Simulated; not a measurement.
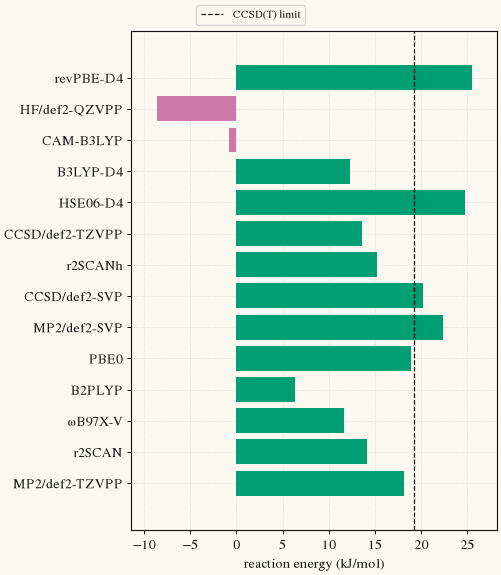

Electronic reaction energy of SiPH₅SO (O[SiH2]PS) + H₂O (O) → PH₃SO (OPS) + SiH₄O (O[SiH3]) (SMILES in brackets) at several levels (functionals in def2-TZVPP unless a basis is named), isolated molecules at PBE0-D4 triple-zeta geometries, minima by their frequencies, no zero-point or thermal terms. The line is frozen-core CCSD(T) at the basis limit (MP2 extrapolated from triple and quadruple zeta, plus CCSD(T) less MP2 in a smaller set). B2PLYP holds a correlation term that converges slowly with the basis, so part of the distance to the limit is basis error. No dispersion term is added to CAM-B3LYP, r2SCANh, PBE0, B2PLYP and r2SCAN. The distance of CCSD/def2-TZVPP, CCSD/def2-SVP, MP2/def2-SVP and MP2/def2-TZVPP to the limit includes basis error.

Which level comes closest to the line (CCSD(T) limit), and which misses most?

Closest PBE0 (18.9 kJ/mol), against 19.2 kJ/mol; farthest HF/def2-QZVPP (−8.6 kJ/mol).

Give the values.

```
          level  kJ/mol  less CCSD(T) limit
      revPBE-D4    25.5                 6.3
  HF/def2-QZVPP    −8.6               −27.9
      CAM-B3LYP    −0.8               −20.0
       B3LYP-D4    12.3                −7.0
       HSE06-D4    24.8                 5.5
CCSD/def2-TZVPP    13.6                −5.6
        r2SCANh    15.2                −4.0
  CCSD/def2-SVP    20.2                 0.9
   MP2/def2-SVP    22.3                 3.1
           PBE0    18.9                −0.3
         B2PLYP     6.3               −12.9
        ωB97X-V    11.7                −7.6
         r2SCAN    14.2                −5.1
 MP2/def2-TZVPP    18.1                −1.1
  CCSD(T) limit    19.2                 0.0
```

Known limits of this run: one conformer of each flexible molecule.
